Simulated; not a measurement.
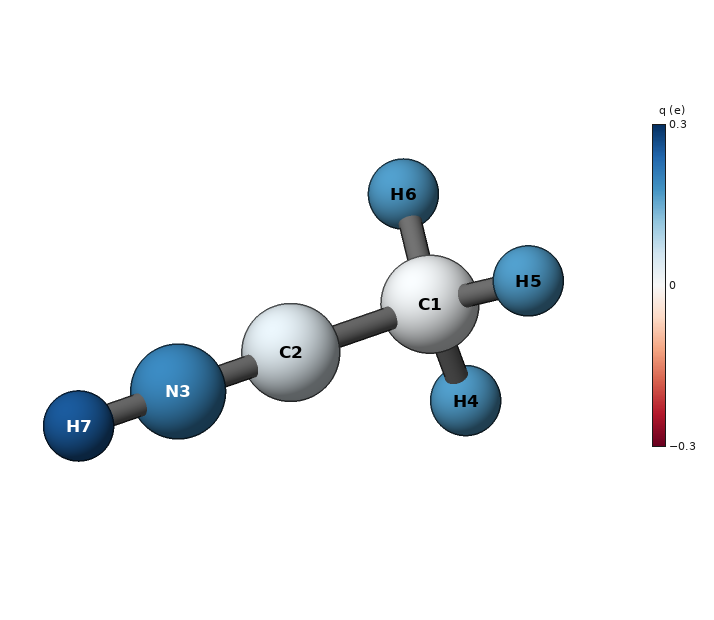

Atoms are coloured by their Mulliken charges. The species has charge +1 and is a spin singlet. Computed geometry: PBE-D4/def2-SVP optimisation. No frequency run is at hand to confirm it as a minimum. Properties computed with RKS PBE-D4/def2-SVP.

List the Mulliken charges.

```csv
atom,value (e)
C1,0.01
C2,0.03
N3,0.20
H4,0.17
H5,0.17
H6,0.17
H7,0.26
```

Mulliken values depend strongly on the basis set and can even reverse the polarity of a bond.

Cost: the run behind this (7 atoms in its input) took 4.8 s (wall time) on 2 threads of Arm Neoverse V2. The host was shared, and the program was a development build.
